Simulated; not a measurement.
# Reading g(r): amorphous 63Al₂O₃–37Ga₂O₃ (mol %)

Amorphous 63Al₂O₃–37Ga₂O₃ (mol %) at 4.16 g/cm³. The cell comes from a melt at 5000 K, run with the pair potential of Pedone and co-workers (2006) and cooled to 300 K at 50 K/ps; then Ga took the place of Fe. After that cell and atoms were relaxed with PBE, which took the density from 4.44 to 4.16 g/cm³. g(r) compares the number of pairs at each distance with that of a uniform spread of atoms, here smoothed by 0.05 Å.

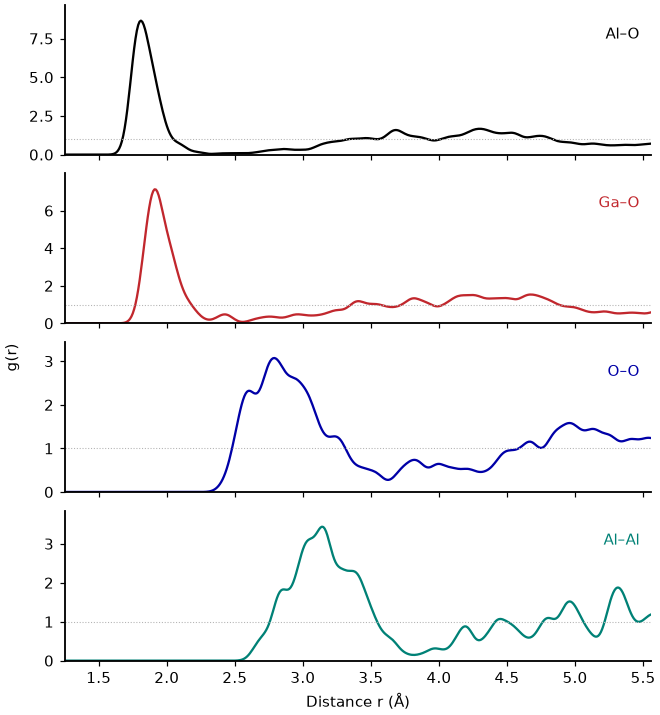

**Which pair of atoms stands closest, and where is its first peak?** Al–O, at 1.81 Å.

**How many O neighbours has an Al atom, and does the number depend on a cutoff?** g(r) of Al–O peaks at 1.8 Å. Counted to 2.4 Å, an Al atom has 4.7 O neighbours on average, and 0.1 Å more makes that 4.8.

Unless a measurement is named, the values are calculated.

Measured cost: 6.1 min on 4 threads of Arm Neoverse V1, shared host (cell relaxation, PBE, Al34Ga20O81, 135 atoms, k-mesh 1×1×1, cutoff 420 eV).
